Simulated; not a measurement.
# Be6N: one candidate of a structure search, part 4 of 4

The task: take a trial cell of Be6N to zero force and stress.

DFT PBE, scalar-relativistic, plane waves, PAW.

**7. Relaxation repeated from the relaxed cell**

input.yaml

```yaml
crystal:
  lattice:
    - [5.152996503, 0.0, 0.0]
    - [0.0, 5.152996503, 0.0]
    - [0.0, 0.0, 5.152996503]
  atoms:
    - { symbol: Be, position: [0.2006649378, 0.5, 0.5] }
    - { symbol: Be, position: [0.5, 0.2006649378, 0.5] }
    - { symbol: Be, position: [0.7993350622, 0.5, 0.5] }
    - { symbol: Be, position: [0.5, 0.7993350622, 0.5] }
    - { symbol: Be, position: [0.5, 0.5, 0.2006649378] }
    - { symbol: Be, position: [0.5, 0.5, 0.7993350622] }
    - { symbol: "N", position: [0.0, 0.0, 0.0], spin: 2.91 }
basis:
  ecutwfc: 420
kpoints:
  mp_grid: { grid: [8, 8, 8] }
hamiltonian:
  xc: pbe
scf:
  occupations: { method: gaussian, width: 0.1 }
output:
  forces: true
  stress: true
  eigenvalues: true
  populations: true
  write_density: true
  write_potential: true
  elf: true
  volumetric_format: npy
magnetization:
  spin_polarized: true
relax:
  adjacent_minimum: "off"
  f_tol: 0.01
  max_steps: 80
  cell: { stress_tol: 0.05 }
```

Started as:

```sh
dft run input.yaml --threads 1 --pin off --max-ram 2560MiB --backend cpu --events-out ev --progress --plain --runs-dir out
```

Standard output:

```text
Warning: RAYON_NUM_THREADS=1 ignored (pool sized by the plan → 1); use --threads N
Engine: dft, x86_64-unknown-linux-gnu
Pseudopotentials: kind: paw
Pseudopotential: Be, paw, valence charge 2, recommended cutoff 420 eV (normal), Be.paw
Pseudopotential: N, paw, valence charge 5, recommended cutoff 420 eV (normal), N.paw
Functional definition: PBE
  parameter kappa = 0.804
  parameter beta = 0.06672455060314922
  exchange = pbe_x(kappa = kappa, mu = beta*pi^2/3)
  correlation = pbe_c(beta = beta)
Crystal: 7 atoms, lattice volume = 136.829 Å³
Basis set: ecut = 420 eV, 2721 PW (Γ), exchange–correlation on 72×72×72 points (8 copies of the dense FFT grid, shifted against one another)
Bands: 17, of which v1, the nominal top of the filled ones, is band 9 counted from 1 (8 counted from 0)
Symmetry: 48 space group operations
Space group: Pm-3m (ITA 221), of the structure as read, at distance tolerance 5.2e-5 Å
Magnetic group: BNS 221.92 (UNI 1594), of the structure as read, at distance tolerance 5.2e-5 Å
k-points: 35 of 512
Non-local potential: Be, projectors of the file, l = 0: 2, l = 1: 2, l = 2: 1
Non-local potential: N, projectors of the file, l = 0: 2, l = 1: 2, l = 2: 1
PAW form: soft (Blöchl's): semilocal exchange-correlation on the pseudo side does not see the compensation charge
PAW one-centre angular grid: Be, 110 points (default); XC on 64 Gauss nodes
PAW one-centre angular grid: N, 110 points (default); XC on 64 Gauss nodes
Starting moments: Σ|m| = 2.91 μB on 1 of 7 sites
Initial wavefunctions: pseudopotential atomic-orbital guess
Functional: x = pbe(κ = 0.804, μ = 0.2195149727645171), c = pbe(β = 0.06672455060314922)
SCF iter   1: F=—  HF=-931.428443 eV  |F-HF|=—  |Δ(HF+E_count)|=         —  Δρ=1.24e-1 (↑1.24e-1 ↓2.62e-2)  dr2=7.17e1  dr2_m=4.04e0  M=0.384 μB ∫|m|=0.420 μB  β_m=0.30  ethr=3.10e-3  ⟨swp⟩=7.2  Hψ=8025  notcnv=0  defer=8
preconditioner: auto → Kerker (q_TF=auto, 1.927 Å⁻¹)  [metal: Δε(μ)=0.002 eV  Ē_g=6.458 eV  σ=0.100 eV  W_gap=0.01  n_scr=18 (ndim 8)  ℏωp=13.1 eV  f_vac=0.000  D(μ)=7.62/eV (n_scr^D=80)]
spin=Collinear: Kerker preconditioning applied to the charge; magnetization (m = ρ↑ − ρ↓) channel mixes plain (no charge-response kernel on spin).
SCF iter   2: F=—  HF=-927.278219 eV  |F-HF|=—  |Δ(HF+E_count)|=    4.15e0  Δρ=4.03e-2 (↑4.03e-2 ↓3.15e-2)  dr2=9.13e0  dr2_m=4.13e-2  M=1.679 μB ∫|m|=2.219 μB  β_m=0.30  ethr=3.10e-3  ⟨swp⟩=3.2  Hψ=3329  notcnv=0  defer=148
SCF iter   3: F=—  HF=-926.295664 eV  |F-HF|=—  |Δ(HF+E_count)|=   9.83e-1  Δρ=2.26e-2 (↑2.26e-2 ↓1.47e-2)  dr2=1.62e0  dr2_m=3.14e-1  M=2.368 μB ∫|m|=2.916 μB  β_m=1.00  ethr=3.10e-3  ⟨swp⟩=2.2  Hψ=2750  notcnv=0  defer=149
SCF iter   4: F=—  HF=-925.908884 eV  |F-HF|=—  |Δ(HF+E_count)|=   3.87e-1  Δρ=5.95e-3 (↑5.95e-3 ↓5.53e-3)  dr2=4.13e-1  dr2_m=1.91e-3  M=2.255 μB ∫|m|=3.109 μB  β_m=1.00  ethr=3.10e-3  ⟨swp⟩=2.3  Hψ=2459  notcnv=0  defer=157
SCF iter   5: F=—  HF=-925.884201 eV  |F-HF|=—  |Δ(HF+E_count)|=   2.47e-2  Δρ=3.67e-3 (↑2.78e-3 ↓3.67e-3)  dr2=1.08e-1  dr2_m=4.66e-4  M=2.184 μB ∫|m|=3.180 μB  β_m=0.30  ethr=2.43e-3  ⟨swp⟩=1.6  Hψ=1540  notcnv=0  defer=156
Mixer restart at iter 5: flushing history
spin-set hold released at iteration 5 (site moments contracting): the magnetisation degrees of freedom join the quasi-Newton model from the next iteration; the mixer history was flushed
SCF iter   6: F=—  HF=-925.888672 eV  |F-HF|=—  |Δ(HF+E_count)|=   4.47e-3  Δρ=2.30e-3 (↑1.53e-3 ↓2.30e-3)  dr2=4.19e-2  dr2_m=9.40e-4  M=2.180 μB ∫|m|=3.181 μB  β_m=0.55  ethr=6.38e-4  ⟨swp⟩=1.0  Hψ=1234  notcnv=0  defer=163
SCF iter   7: F=—  HF=-925.904612 eV  |F-HF|=—  |Δ(HF+E_count)|=   1.59e-2  Δρ=8.18e-4 (↑8.18e-4 ↓7.54e-4)  dr2=8.79e-3  dr2_m=1.05e-4  M=2.171 μB ∫|m|=3.188 μB  β_m=0.68  ethr=2.47e-4  ⟨swp⟩=2.1  Hψ=1307  notcnv=0  defer=163
SCF iter   8: F=—  HF=-925.907138 eV  |F-HF|=—  |Δ(HF+E_count)|=   2.53e-3  Δρ=3.30e-4 (↑3.30e-4 ↓2.95e-4)  dr2=1.61e-3  dr2_m=2.83e-5  M=2.166 μB ∫|m|=3.192 μB  β_m=0.84  ethr=5.17e-5  ⟨swp⟩=2.0  Hψ=1748  notcnv=0  defer=163
SCF iter   9: F=—  HF=-925.907950 eV  |F-HF|=—  |Δ(HF+E_count)|=   8.12e-4  Δρ=9.64e-5 (↑3.69e-5 ↓9.64e-5)  dr2=2.01e-5  dr2_m=3.33e-6  M=2.165 μB ∫|m|=3.187 μB  β_m=0.92  ethr=9.45e-6  ⟨swp⟩=2.1  Hψ=1527  notcnv=0  defer=163
SCF iter  10: F=—  HF=-925.907968 eV  |F-HF|=—  |Δ(HF+E_count)|=   1.80e-5  Δρ=2.34e-5 (↑2.34e-5 ↓1.65e-5)  dr2=1.29e-6  dr2_m=2.86e-7  M=2.166 μB ∫|m|=3.186 μB  β_m=0.96  ethr=1.18e-7  ⟨swp⟩=2.1  Hψ=1714  notcnv=0  defer=164
SCF iter  11: F=—  HF=-925.907974 eV  |F-HF|=—  |Δ(HF+E_count)|=   5.44e-6  Δρ=5.67e-6 (↑5.67e-6 ↓5.32e-6)  dr2=1.92e-7  dr2_m=1.54e-8  M=2.167 μB ∫|m|=3.185 μB  β_m=0.98  ethr=7.57e-9  ⟨swp⟩=2.0  Hψ=1595  notcnv=0  defer=164
iter 12 did not close the SCF: its close was put off until two iterations running show no level that it waits for move by more than its bar (scf_convergence_deferred on its scf_iter line)
SCF iter  12: F=-925.907974 eV  HF=-925.907974 eV  |F-HF|=1.12e-8  |Δ(HF+E_count)|=   7.51e-7  Δρ=1.41e-6 (↑1.41e-6 ↓1.08e-6)  dr2=5.55e-9  dr2_m=1.21e-9  M=2.167 μB ∫|m|=3.185 μB  β_m=0.99  ethr=5.88e-10  ⟨swp⟩=14.6  Hψ=8840  notcnv=0
iter 13 did not close the SCF: its close was put off until two iterations running show no level that it waits for move by more than its bar (scf_convergence_deferred on its scf_iter line)
SCF iter  13: F=-925.907974 eV  HF=-925.907974 eV  |F-HF|=3.38e-10  |Δ(HF+E_count)|=   1.47e-8  Δρ=2.51e-7 (↑2.51e-7 ↓1.77e-7)  dr2=7.22e-11  dr2_m=4.22e-11  M=2.167 μB ∫|m|=3.185 μB  β_m=0.99  ethr=3.26e-11  ⟨swp⟩=4.4  Hψ=4989  notcnv=0
SCF iter  14: F=-925.907974 eV  HF=-925.907974 eV  |F-HF|=1.64e-11  |Δ(HF+E_count)|=  4.32e-10  Δρ=5.20e-8 (↑4.31e-8 ↓5.20e-8)  dr2=1.96e-12  dr2_m=2.46e-12  M=2.167 μB ∫|m|=3.185 μB  ethr=1.00e-12  ⟨swp⟩=3.2  Hψ=4351  notcnv=0
SCF 1 converged in 14 iterations: F = -925.907974 eV  dr2 = 1.96e-12
relax step   1: F+E_penalty+E_count = -925.90797443 eV  Δ(F+E_penalty+E_count) = +0.000e0 eV  max|allowed force component| = 5.665e-5 eV/Å  Δτ_max = 0.0000 Å  P = +0.001 GPa  Ω = 136.829 Å³  (14 SCF iters, accepted)
Initial density: handed on by an earlier stage of this run
Starting moments: Σ|m| = 2.91 μB on 1 of 7 sites; this step starts from the density that it was given
Initial wavefunctions: pseudopotential atomic-orbital guess (no wavefunctions were taken with the density)
iter 1 solved again at ethr=5.77e-6 eV; its pass at ethr=3.10e-3 eV (dr2=9.80e-4 eV) is discarded
SCF iter   1: F=—  HF=-925.907974 eV  |F-HF|=—  |Δ(HF+E_count)|=         —  Δρ=8.33e-7 (↑8.33e-7 ↓4.12e-7)  dr2=1.24e-9  dr2_m=2.66e-10  M=2.167 μB ∫|m|=3.185 μB  β_m=0.30  ethr=5.77e-6  ⟨swp⟩=2.0  Hψ=9870  notcnv=0
eigensolver tolerance schedule: the retry pair's looser diagonalisation over-reported the residual by 788041.75 of it (diagonalisation noise at an unbounded share of the residual, at the tolerance the schedule requests for it); recorded, not acted on — ethr = c·dr2/N_el stays at c = 1.0e-1
preconditioner: auto → Kerker (q_TF=auto, 1.927 Å⁻¹)  [metal: Δε(μ)=0.019 eV  Ē_g=5.768 eV  σ=0.100 eV  W_gap=0.11  n_scr=18 (ndim 8)  ℏωp=12.7 eV  f_vac=0.000  D(μ)=3.27/eV (n_scr^D=18)]
spin=Collinear: Kerker preconditioning applied to the charge; magnetization (m = ρ↑ − ρ↓) channel mixes plain (no charge-response kernel on spin).
SCF iter   2: F=—  HF=-925.907974 eV  |F-HF|=—  |Δ(HF+E_count)|=   5.28e-7  Δρ=2.79e-7 (↑2.79e-7 ↓1.01e-7)  dr2=1.06e-10  dr2_m=2.82e-11  M=2.167 μB ∫|m|=3.185 μB  β_m=0.27  ethr=7.32e-12  ⟨swp⟩=3.9  Hψ=2675  notcnv=0
SCF iter   3: F=-925.907974 eV  HF=-925.907974 eV  |F-HF|=3.30e-12  |Δ(HF+E_count)|=  3.07e-12  Δρ=2.06e-7 (↑2.06e-7 ↓8.14e-8)  dr2=5.36e-11  dr2_m=1.69e-11  M=2.167 μB ∫|m|=3.185 μB  ethr=1.00e-12  ⟨swp⟩=6.8  Hψ=5057  notcnv=0
SCF 2 converged in 3 iterations: F = -925.907974 eV  dr2 = 5.36e-11
relax step   2: F+E_penalty+E_count = -925.90797443 eV  Δ(F+E_penalty+E_count) = +1.796e-11 eV  max|allowed force component| = 5.749e-5 eV/Å  Δτ_max = 0.0000 Å  P = +0.001 GPa  Ω = 136.829 Å³  stress off target by 1.04e-3 GPa  SCF on the basis re-selected at this cell (its energy is not comparable with the rows above)  (3 SCF iters)
basis re-selected at this cell: Δ(F+E_penalty+E_count) = +1.796e-11 eV, ΔP = -0.000 GPa vs the last step (what re-selecting the basis moved, of the pressure what is left beyond the Pulay correction that the steps carried, after the strain that the cell walked since its last selection, with what the two solves' SCF thresholds leave and, on support functions, any second-order correction that the steps lacked; it is no measure of the basis error at this ecutwfc). This SCF's stress stands 1.04e-3 GPa from its target on what of the cell is left free (relax.cell.stress_tol is 5.00e-2 GPa) and its largest allowed force component is 5.75e-5 eV/Å (relax.f_tol is 1.00e-2 eV/Å): within both
SCF converged after 3 iterations
Magnetization: 2.1675 μB (9.5837 up, 7.4163 down)
Absolute magnetization: 3.1860 μB (∫|ρ↑−ρ↓|, with the PAW one-centre terms)
Spin contamination: 0.5886 ħ² per cell (⟨S²⟩ above its minimum at these occupations)
Per-site moments (μB) at R_I (Å): [(-0.02345511893545158, 0.8530712212754431), (-0.023455118935451675, 0.8530712212754431), (-0.023455118935451606, 0.8530712212754431), (-0.023455118935451783, 0.8530712212754431), (-0.023455118935451685, 0.8530712212754431), (-0.02345511893545157, 0.8530712212754431), (2.6469973114703365, 1.5623840152147799)]
Free energy (F): -925.907974 eV
Harris-Foulkes:  -925.907974 eV  (|F-HF|=3.30e-12)
Internal energy: -925.891626 eV  (E = F + TS)
E sigma→0 (E₀):  -925.899800 eV
Entropy (-TS):   -0.016349 eV (-2.336 meV/atom)
Fermi energy:    0.383003 eV
--- Per-component energies (eV) ---
  E_band       = -58.968672
  E_kinetic    = 217.548479
  E_local      = -367.901120  (includes V_loc(G=0)·N_el)
  E_nonlocal   = 82.753819
  E_hartree    = 107.232005
  E_xc         = -161.452940
  E_vxc        = -178.044105  (∫ρ·V_xc dr)
  E_paw        = -484.483728  (= ΣΔE_a)
  E_vpaw       = -27.789837  (= ΣTr[D̂ρ^β])
  E_aug_tail   = 0.000076  (compensation charges beyond the density's cutoff)
  E_ewald      = -319.588217
  E_smearing   = -0.016349  (= −TS)
  E_closure    = -0.000000  (closes the sum)
  Σ components = -925.907974   (vs F -925.907974, Δ=0.00e0)
--- Forces (eV/Å), atoms counted from 1 ---
  atom   1  Be     0.00005749    -0.00000000     0.00000000
  atom   2  Be     0.00000000     0.00005749     0.00000000
  atom   3  Be    -0.00005749     0.00000000     0.00000000
  atom   4  Be    -0.00000000    -0.00005749     0.00000000
  atom   5  Be     0.00000000     0.00000000     0.00005749
  atom   6  Be     0.00000000    -0.00000000    -0.00005749
  atom   7  N      0.00000000    -0.00000000     0.00000000
  max |Σ_I F_I| component: 3.70e-17 eV/Å
--- Stress (GPa, compression-positive) ---
        0.001037       0.000000       0.000000
        0.000000       0.001037       0.000000
        0.000000       0.000000       0.001037
  P = ⅓ Tr σ = 0.0010 GPa (0.010 kbar)
--- Band table (eV; the first three rows and the last of 70) ---
  k-point 0 ↑: bands = ["-13.6123", "-6.7530", "-2.4233", "-2.4233", "-2.4233", "-1.7214", "-1.2752", "-1.2752", "-1.2752", "-0.7231", "-0.7231", "2.6244", "2.6244", "2.6244", "4.6285", "4.6285", "4.6285"]
  k-point 1 ↑: bands = ["-13.6113", "-6.7333", "-2.5508", "-2.3892", "-2.3892", "-2.0152", "-1.2784", "-1.2784", "-1.1997", "-0.7044", "-0.2755", "2.3362", "2.3362", "2.6361", "4.4533", "4.9253", "4.9253"]
  k-point 2 ↑: bands = ["-13.6091", "-6.6835", "-2.8929", "-2.3003", "-2.3003", "-2.2928", "-1.2897", "-1.2897", "-1.0660", "-0.6574", "0.4798", "1.8249", "1.8249", "2.6646", "4.0962", "5.4066", "5.4066"]
  k-point 34 ↓: bands = ["-9.4961", "-6.3135", "-2.9444", "-2.9444", "-2.9444", "-0.7517", "-0.7517", "-0.7517", "1.7275", "1.7275", "1.7275", "2.2920", "2.2920", "2.2920", "6.3074", "7.4198", "7.7779"]
--- Relaxed structure (1 steps of the walk, 1 accepted, 1 SCFs on fresh bases) ---
  F+E_penalty+E_count = -925.90797443 eV   max|allowed force component| = 5.749e-5 eV/Å   (the final SCF, on the basis selected at the relaxed cell)
  cell:  # Å, volume = 136.8294 Å³
    - [5.152996503, 0.0, 0.0]
    - [0.0, 5.152996503, 0.0]
    - [0.0, 0.0, 5.152996503]
  atoms:
    - { symbol: Be, position: [0.2006649378, 0.5, 0.5] }
    - { symbol: Be, position: [0.5, 0.2006649378, 0.5] }
    - { symbol: Be, position: [0.7993350622, 0.5, 0.5] }
    - { symbol: Be, position: [0.5, 0.7993350622, 0.5] }
    - { symbol: Be, position: [0.5, 0.5, 0.2006649378] }
    - { symbol: Be, position: [0.5, 0.5, 0.7993350622] }
    - { symbol: N, position: [0.0, 0.0, 0.0] }
--- Löwdin populations: 7 sites ---
  site symbol       q [e]    m [muB]
     0     Be      1.4372    -0.0017
     1     Be      1.4372    -0.0017
     2     Be      1.4372    -0.0017
     3     Be      1.4372    -0.0017
     4     Be      1.4372    -0.0017
     5     Be      1.4372    -0.0017
     6      N      5.2349     2.7031
  spilling = 0.184826 (of n_electrons = 17.000000)
```

Run time: 20 s. Hardware: 1 thread of Intel Xeon at 2.60GHz (Ice Lake), shared host; peak memory 0.52 GiB.

Relaxation path:

```
step  E - E(step 1) (eV/cell)  largest force component (eV/Å)  pressure (GPa)  volume (Å³)
   1                   0.0000                          0.0001            0.00       136.83
   2                   0.0000                          0.0001            0.00       136.83
```

Step 1 is the start. Step 2 repeats the geometry before it on a plane-wave basis chosen anew for that cell, so its energy need not be comparable with the rows above.

|  | before | after | change |
| --- | --- | --- | --- |
| a (Å) | 5.153 | 5.153 | 0.0 % |
| b (Å) | 5.153 | 5.153 | 0.0 % |
| c (Å) | 5.153 | 5.153 | 0.0 % |
| volume (Å³/atom) | 19.55 | 19.55 | 0.0 % |
| shortest distance (Å) | 2.068 | 2.068 | 0.0 % |
| space group (0.01 Å) | Pm-3m | Pm-3m | same |

Forces and stress were held to the start's 48 operations: a distortion of lower symmetry was not tested.

Site by site:

| atom | moment in the atom's sphere (μB) | Löwdin electrons |
| --- | --- | --- |
| Be1 | -0.02 | 1.44 |
| Be2 | -0.02 | 1.44 |
| Be3 | -0.02 | 1.44 |
| Be4 | -0.02 | 1.44 |
| Be5 | -0.02 | 1.44 |
| Be6 | -0.02 | 1.44 |
| N7 | 2.65 | 5.23 |

The Löwdin counts miss 3.14 of the 17 electrons, which the atomic orbitals do not span, so they are no charges.

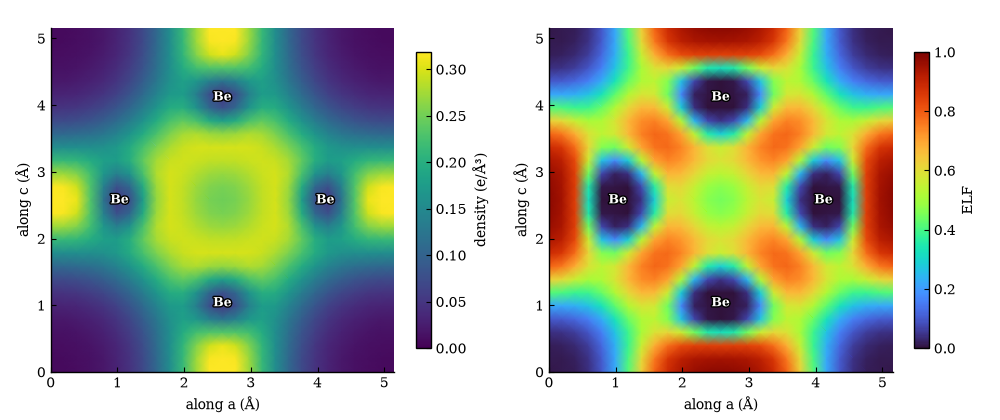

Density (left) and ELF (right) in a lattice plane of the grid's cell (edges 5.15 and 5.15 Å, at 0.500 of the third edge), which holds Be. Only atoms in the plane are labelled. Both are smooth fields of the valence electrons: close to the nuclei they are not physical.

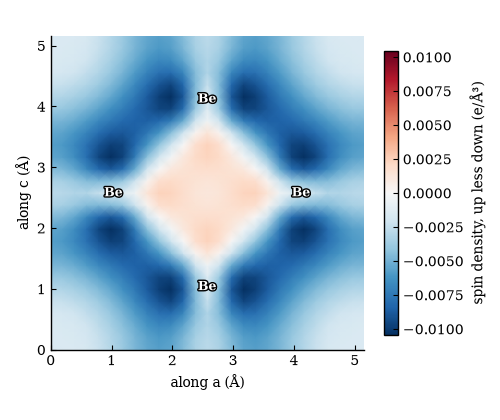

Spin density in a lattice plane of the grid's cell (edges 5.15 and 5.15 Å, at 0.500 of the third edge), which holds Be.

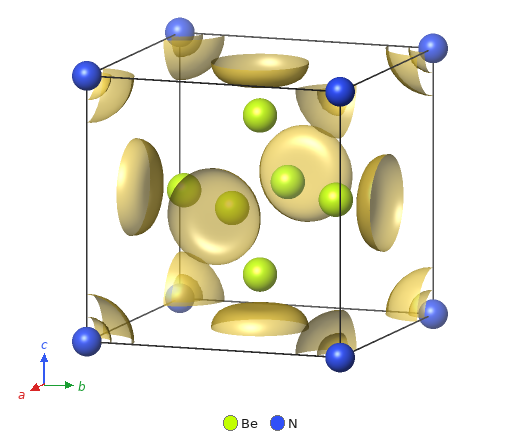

Surface of ELF = 0.82, drawn in one cell.

Outside the cores ELF peaks at 0.98 on the Be–Be line, 1.0 Å from Be; 0.88 in the shell around N, 0.7 Å from N; 0.80 between the atoms, 1.2 Å from Be.

**8. What came out**

What follows sums up all 4 parts. Changes of volume or cell count from the first structure of part 1.

| quantity | value |
| --- | --- |
| symmetry at the end (tolerance 0.05 Å) | space group Pm-3m (No. 221) |
| conventional cell | a = 5.153 Å, b = 5.153 Å, c = 5.153 Å, α = 90.00°, β = 90.00°, γ = 90.00° |
| volume | 19.55 Å³/atom |
| energy over the elements (uncorrected; H, N, O, F and Cl as molecules) | +2.10 eV/atom |
| gap on the mesh | none (metal) |
| total moment | 2.17 μB/cell |

**Reading.** The space group Pm-3m (No. 221) is kept, and the volume per atom grows by 149.6 % from the first guess. With a positive formation energy it can't be a ground state. No finished test with a distortion of lower symmetry is shown, so the end may be a saddle point. Other magnetic orders were not searched.
